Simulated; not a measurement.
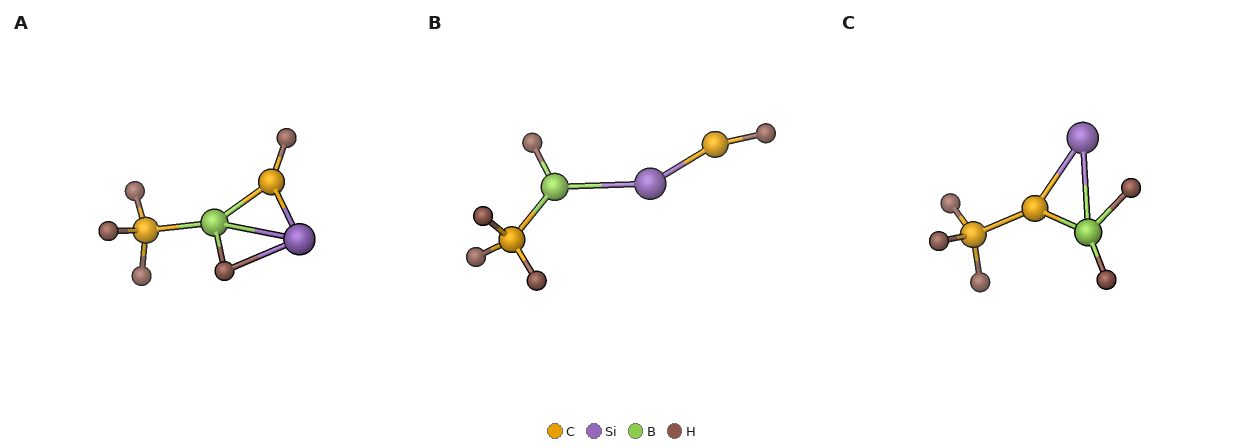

3 stationary structures of one formula. Geometries: PBE0-D4/def2-TZVP. Electronic energies: RHF-CCSD(T) (frozen core)/def2-TZVPP, without zero-point energy. No frequency run is at hand to confirm each as a minimum. Each is one conformer, not always the lowest.

Question: Rank them by energy, lowest first.

Answer: A is lowest; C lies 38.8 kJ/mol above it, B lies 260.0 kJ/mol above it.

Cost: 3 timed runs behind this (CCSD(T)/def2-TZVPP; inputs of 9 atoms) took 46 s to 1.8 min of wall time each, on 2 threads of Arm Neoverse N1 or Arm Neoverse V2. The hosts were shared, and the program was a development build.
